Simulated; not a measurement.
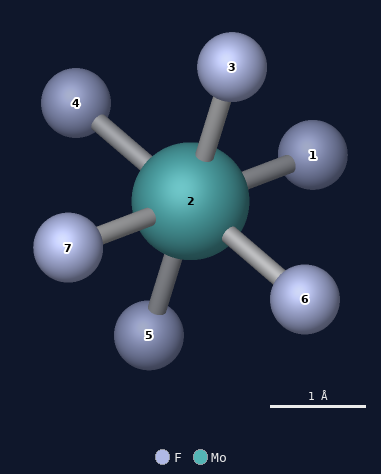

Fig. 1: The structure as given in the input (ball-and-stick view, seen at an oblique angle; atoms are numbered from 1 in the order of the input). Sticks mark near contacts. Bond lengths as drawn: F–Mo 1.82 Å.

MoF6: geometry relaxation

System: MoF6 (molybdenum hexafluoride), SMILES [F][Mo]([F])([F])([F])([F])[F].
Method: HF/STO-3G, RHF.

The geometry comes from this level: PBE0-D4/def2-TZVP. Figures and captions count atoms from 1; the log counts them from 0 in places.

Input file:
```yaml
crystal:
  periodic: [false, false, false]
  atoms:
    - {symbol: F, position_ang: [-0.925160, -0.042080, 1.563080]}
    - {symbol: Mo, position_ang: [0.000010, -0.000010, -0.000020]}
    - {symbol: F, position_ang: [1.418590, -0.786180, 0.818850]}
    - {symbol: F, position_ang: [-0.657190, -1.637440, -0.433480]}
    - {symbol: F, position_ang: [-1.418950, 0.786070, -0.818310]}
    - {symbol: F, position_ang: [0.657480, 1.637440, 0.432970]}
    - {symbol: F, position_ang: [0.925220, 0.042200, -1.563080]}
basis:
  gaussian:
    orbitals: STO-3G
hamiltonian:
  xc: hf
relax:
  f_tol: 0.002
output: {orbitals: {seedname: orbitals}}
```

Hardware: 1 thread of Arm Neoverse V2, 24 GiB of memory available, shared host.

Run as:
```bash
dft run run.yaml --threads 1 --pin off --max-ram 3480MiB --events-out events.jsonl --progress --plain --runs-dir runs
```

The program's output:
```
The last accepted step is kept in runs//last_step.txt (removed where the run ends without a failure and the disk answers)
Functional definition: HF
  name "HF"
  exchange = exact_x
  correlation = 0
839 factors; integrals over basis functions are off by at most 2.2e-5 eV
mean field evaluation 1: about -123095.9508 eV, gradient 7.2e1 eV
mean field evaluation 2: about -123096.0880 eV, gradient 7.2e1 eV
mean field evaluation 4: about -123113.5021 eV, gradient 2.0e0 eV
mean field evaluation 8: about -123113.5300 eV, gradient 3.3e-4 eV
mean field evaluation 16: about -123098.3659 eV, gradient 2.2e1 eV
mean field -123113.52996637 eV, -4524.3387769162 hartree, gradient 2.6e-5 eV, S^2 0.000000; 0 other end points of the search recorded, 0 dependent functions left out
the calculation of the forces begins
reference -123113.52996637 eV, -4524.3387769162 hartree; 48, 48 occupied and 9, 9 virtual orbitals, 839 factors
relax step   1: F+E_penalty+E_count = -123113.52996637 eV  Δ(F+E_penalty+E_count) = +0.000e0 eV  max|allowed force component| = 2.620e0 eV/Å  Δτ_max = 0.0000 Å  (42 SCF iters, accepted)
these checks for a lower state are left out or cut short: starts, cluster_reference, orbital_swaps, neighbouring_geometries, increment
839 factors; integrals over basis functions are off by at most 2.1e-5 eV
mean field -123114.06197570 eV, -4524.3583278986 hartree, gradient 2.4e-5 eV, S^2 0.000000; 0 other end points of the search recorded, 0 dependent functions left out
the calculation of the forces begins
reference -123114.06197570 eV, -4524.3583278986 hartree; 48, 48 occupied and 9, 9 virtual orbitals, 839 factors
relax step   2: F+E_penalty+E_count = -123114.06197570 eV  Δ(F+E_penalty+E_count) = -5.320e-1 eV  max|allowed force component| = 4.241e-1 eV/Å  Δτ_max = 0.0669 Å  (31 SCF iters, accepted)
these checks for a lower state are left out or cut short: starts, cluster_reference, orbital_swaps, neighbouring_geometries, increment
839 factors; integrals over basis functions are off by at most 2.2e-5 eV
mean field evaluation 32: about -123113.8144 eV, gradient 1.2e0 eV
mean field -123114.07305232 eV, -4524.3587349570 hartree, gradient 2.6e-5 eV, S^2 0.000000; 0 other end points of the search recorded, 0 dependent functions left out
the calculation of the forces begins
reference -123114.07305232 eV, -4524.3587349570 hartree; 48, 48 occupied and 9, 9 virtual orbitals, 839 factors
relax step   3: F+E_penalty+E_count = -123114.07305232 eV  Δ(F+E_penalty+E_count) = -1.108e-2 eV  max|allowed force component| = 1.860e-2 eV/Å  Δτ_max = 0.0083 Å  (27 SCF iters, accepted)
these checks for a lower state are left out or cut short: starts, cluster_reference, orbital_swaps, neighbouring_geometries, increment
839 factors; integrals over basis functions are off by at most 2.2e-5 eV
mean field -123114.07307259 eV, -4524.3587357019 hartree, gradient 2.6e-5 eV, S^2 0.000000; 0 other end points of the search recorded, 0 dependent functions left out
the calculation of the forces begins
reference -123114.07307259 eV, -4524.3587357019 hartree; 48, 48 occupied and 9, 9 virtual orbitals, 839 factors
relax step   4: F+E_penalty+E_count = -123114.07307259 eV  Δ(F+E_penalty+E_count) = -2.027e-5 eV  max|allowed force component| = 5.235e-3 eV/Å  Δτ_max = 0.0005 Å  (27 SCF iters, accepted)
these checks for a lower state are left out or cut short: starts, cluster_reference, orbital_swaps, neighbouring_geometries, increment
839 factors; integrals over basis functions are off by at most 2.2e-5 eV
mean field -123114.07307431 eV, -4524.3587357651 hartree, gradient 2.6e-5 eV, S^2 0.000000; 0 other end points of the search recorded, 0 dependent functions left out
the calculation of the forces begins
reference -123114.07307431 eV, -4524.3587357651 hartree; 48, 48 occupied and 9, 9 virtual orbitals, 839 factors
relax step   5: F+E_penalty+E_count = -123114.07307431 eV  Δ(F+E_penalty+E_count) = -1.719e-6 eV  max|allowed force component| = 4.168e-4 eV/Å  Δτ_max = 0.0001 Å  (27 SCF iters, accepted)
```

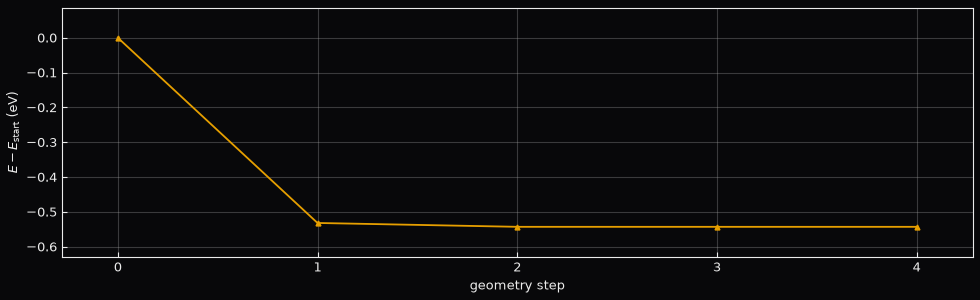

Fig. 2: Progress of the relaxation, step by step (the first geometry is step 0 here and step 1 in the log).

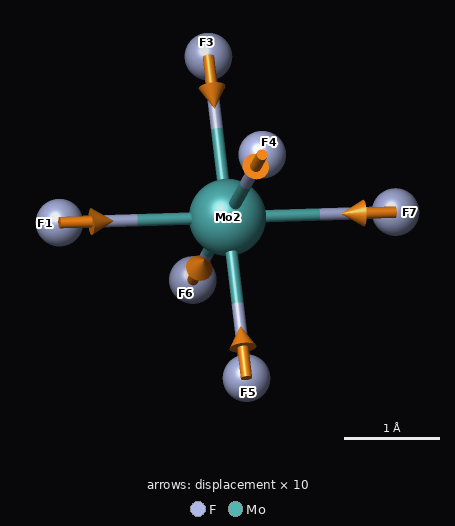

Fig. 3: The starting structure with the displacements as orange arrows, magnified 10 times (ball-and-stick view, seen at a tilt). The two geometries are laid on each other by the best rigid fit. The largest moves after the best rigid fit, 0.059 Å, are those of F1, F3, F4, F5, F6 and F7. Mo stays in place. Distances before and after: F1–Mo2 1.817 → 1.758 Å. The energy falls by 0.543 eV in 4 geometry steps. The largest force component goes from 2.6 to 0.00042 eV/Å. (Atoms are counted from 1 in the order of the input.)

```
839 factors; integrals over basis functions are off by at most 2.2e-5 eV
mean field -123114.07307431 eV, -4524.3587357651 hartree, gradient 2.6e-5 eV, S^2 0.000000; 1 other end points of the search recorded, 0 dependent functions left out
the calculation of the forces begins
reference -123114.07307431 eV, -4524.3587357651 hartree; 48, 48 occupied and 9, 9 virtual orbitals, 839 factors
Total energy: -123114.07307431 eV, -4524.3587357651 hartree
Atom 0 at    -0.895163    -0.040737     1.512383 Å, force     0.000228    -0.000019    -0.000412 eV/Å
Atom 1 at     0.000000     0.000002     0.000003 Å, force    -0.000027     0.000033     0.000065 eV/Å
Atom 2 at     1.372588    -0.760665     0.792251 Å, force    -0.000308     0.000218    -0.000254 eV/Å
Atom 3 at    -0.635865    -1.584309    -0.419408 Å, force     0.000133     0.000396     0.000150 eV/Å
Atom 4 at    -1.372896     0.760580    -0.791795 Å, force     0.000396    -0.000172     0.000152 eV/Å
Atom 5 at     0.636149     1.584326     0.418936 Å, force    -0.000192    -0.000417    -0.000065 eV/Å
Atom 6 at     0.895186     0.040803    -1.512360 Å, force    -0.000230    -0.000039     0.000363 eV/Å
Dipole moment:     0.000001     0.000005     0.000005 e Å
```

Trajectory as extended XYZ (Å, eV, eV/Å), 5 frames, from step=1 to step=5:
```
7
Properties=species:S:1:pos:R:3:forces:R:3 step=1 energy=-123113.52997
F    -0.9252   -0.0421    1.5631    1.4801   0.0673  -2.5007
Mo    0.0000    0.0000    0.0000   -0.0002   0.0002   0.0007
F     1.4186   -0.7862    0.8188   -2.2696   1.2577  -1.3100
F    -0.6572   -1.6374   -0.4335    1.0516   2.6196   0.6932
F    -1.4189    0.7861   -0.8183    2.2700  -1.2576   1.3091
F     0.6575    1.6374    0.4330   -1.0517  -2.6196  -0.6929
F     0.9252    0.0422   -1.5631   -1.4801  -0.0676   2.5005
7
Properties=species:S:1:pos:R:3:forces:R:3 step=2 energy=-123114.06198
F    -0.8911   -0.0405    1.5056   -0.2396  -0.0110   0.4047
Mo    0.0000    0.0000    0.0000   -0.0002   0.0002   0.0004
F     1.3664   -0.7572    0.7887    0.3675  -0.2036   0.2119
F    -0.6330   -1.5772   -0.4175   -0.1702  -0.4241  -0.1122
F    -1.3667    0.7571   -0.7882   -0.3674   0.2036  -0.2121
F     0.6333    1.5772    0.4170    0.1702   0.4240   0.1121
F     0.8912    0.0406   -1.5055    0.2396   0.0109  -0.4048
7
Properties=species:S:1:pos:R:3:forces:R:3 step=3 energy=-123114.07305
F    -0.8953   -0.0407    1.5127    0.0105   0.0004  -0.0178
Mo    0.0000    0.0000    0.0000   -0.0001   0.0001   0.0002
F     1.3728   -0.7608    0.7924   -0.0160   0.0089  -0.0094
F    -0.6360   -1.5846   -0.4195    0.0074   0.0186   0.0049
F    -1.3732    0.7607   -0.7919    0.0162  -0.0089   0.0092
F     0.6363    1.5846    0.4190   -0.0075  -0.0186  -0.0049
F     0.8954    0.0408   -1.5127   -0.0105  -0.0005   0.0177
7
Properties=species:S:1:pos:R:3:forces:R:3 step=4 energy=-123114.07307
F    -0.8951   -0.0407    1.5123   -0.0030  -0.0002   0.0050
Mo    0.0000    0.0000    0.0000    0.0000   0.0000  -0.0001
F     1.3725   -0.7606    0.7922    0.0046  -0.0025   0.0025
F    -0.6358   -1.5842   -0.4194   -0.0021  -0.0052  -0.0013
F    -1.3728    0.7605   -0.7917   -0.0045   0.0025  -0.0027
F     0.6361    1.5842    0.4189    0.0021   0.0052   0.0014
F     0.8951    0.0408   -1.5123    0.0029   0.0001  -0.0049
7
Properties=species:S:1:pos:R:3:forces:R:3 step=5 energy=-123114.07307
F    -0.8952   -0.0407    1.5124    0.0002   0.0000  -0.0004
Mo    0.0000    0.0000    0.0000    0.0000   0.0000   0.0001
F     1.3726   -0.7607    0.7923   -0.0003   0.0002  -0.0003
F    -0.6359   -1.5843   -0.4194    0.0001   0.0004   0.0001
F    -1.3729    0.7606   -0.7918    0.0004  -0.0002   0.0002
F     0.6361    1.5843    0.4189   -0.0002  -0.0004  -0.0001
F     0.8952    0.0408   -1.5124   -0.0002   0.0000   0.0004
```

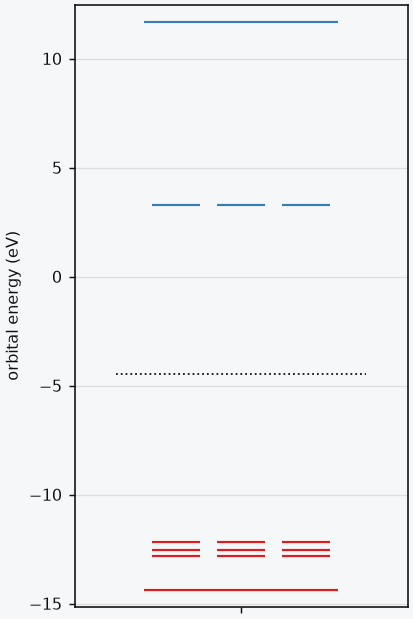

Fig. 4: Orbital energies near the frontier; the dotted line parts filled from empty levels, and levels within 0.02 eV of each other stand side by side. Highest filled −12.17 eV, lowest empty 3.28 eV, 15.45 eV apart.

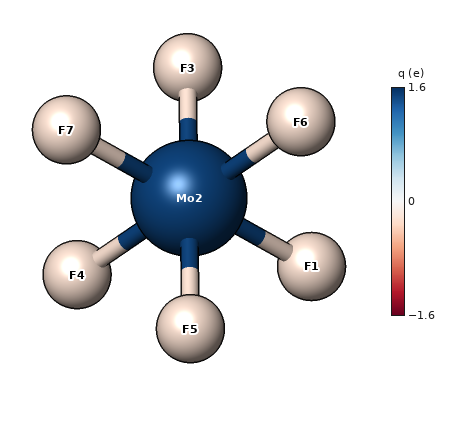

Fig. 5: Mulliken charges, as the colour of each atom (ball-and-stick view, seen at a tilt; atoms are numbered from 1 in the order of the input). By element: F −0.25 and Mo +1.48 e.

Results in brief:

| quantity | value |
| --- | --- |
| outcome | converged |
| total energy | −4524.358736 hartree |
| basis functions | 57 |
| largest force | 0.000 eV/Å |
| SCF solution under orbital rotations | stable |
| HOMO | −12.17 eV |
| LUMO | 3.28 eV |
| dipole moment | 0.00 D |
| wall time | 14 s |
| peak memory | 0.15 GiB |
